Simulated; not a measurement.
## BHO2: single-point calculation

The run: single-point calculation of BHO2. Method and program: B97M-V/def2-SVPD, RKS.

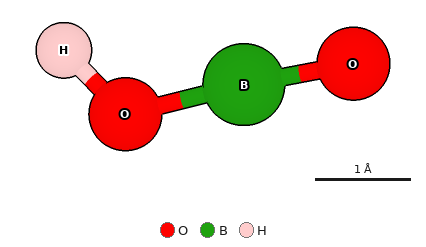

**Figure 1.** The structure (ball-and-stick view, seen at a tilt).

**Input**
```yaml
crystal:
  periodic: [false, false, false]
  atoms:
    - {symbol: O, position_ang: [-0.936450, -3.300810, -2.029200]}
    - {symbol: B, position_ang: [-0.998230, -2.114580, -1.893320]}
    - {symbol: O, position_ang: [-1.014940, -0.823460, -1.692350]}
    - {symbol: H, position_ang: [-1.603570, -0.256780, -2.182510]}
basis:
  gaussian: {orbitals: def2-SVPD}
hamiltonian: {xc: {name: B97M-V}}
```

Hardware: 1 thread of Intel Xeon @ 2.70GHz, 189 GiB of memory available, shared host.

Launch command:
```bash
dft run job.yaml --threads 1 --pin off --max-ram 2610MiB --events-out events.jsonl --progress --plain --runs-dir runs
```

**The program's output**
```
Functional definition: B97M-V
  name "B97M-V"
  parameter cx00 = 1.000
  parameter cx01 = 1.308
  parameter cx02 = 1.901
  parameter cx10 = 0.416
  parameter cx11 = 3.070
  parameter css00 = 1.000
  parameter css02 = -1.855
  parameter css10 = -5.668
  parameter css32 = -20.497
  parameter css42 = -20.364
  parameter cos00 = 1.000
  parameter cos01 = 1.573
  parameter cos03 = -6.298
  parameter cos10 = 2.535
  parameter cos32 = -6.427
  parameter b = 6.0
  parameter c = 0.01
  gx(w, u) = cx00 + cx01*u + cx02*u^2 + (cx10 + cx11*u)*w
  gss(w, u) = css00 + css02*u^2 + css10*w + (css32*w^3 + css42*w^4)*u^2
  gos(w, u) = cos00 + cos01*u + cos03*u^3 + cos10*w + cos32*w^3*u^2
  exchange = spin_sum(e_x_unif_s*gx(b97_w, b97_u_x))
  correlation = spin_sum(e_c_pw_mod_same_spin*gss(b97_w, b97_u_same))
      + integral(e_c_pw_mod_opposite_spin*gos(b97_w_opposite, b97_u_opposite)) + vv10(b, c)
593 factors; their error is unknown
mean field evaluation 1: about -4775.7378 eV, gradient 7.1e1 eV
mean field evaluation 2: about -4744.7511 eV, gradient 1.4e2 eV
mean field evaluation 4: about -4784.2295 eV, gradient 9.0e0 eV
mean field evaluation 8: about -4784.3455 eV, gradient 9.3e-2 eV
mean field -4784.34546982 eV, -175.8214530700 hartree, gradient 5.4e-5 eV, S^2 0.000000; 0 other end points of the search recorded, 0 dependent functions left out
reference -4784.34553091 eV, -175.8214553152 hartree; 11, 11 occupied and 63, 63 virtual orbitals, 593 factors
Total energy: -4784.34553091 eV, -175.8214553152 hartree
```

**Summary**

| quantity | value |
| --- | --- |
| outcome | converged |
| total energy | −175.821455 hartree |
| basis functions | 74 |
| SCF solution under orbital rotations | stable |
| wall time | 2.2 s |
| peak memory | 0.13 GiB |
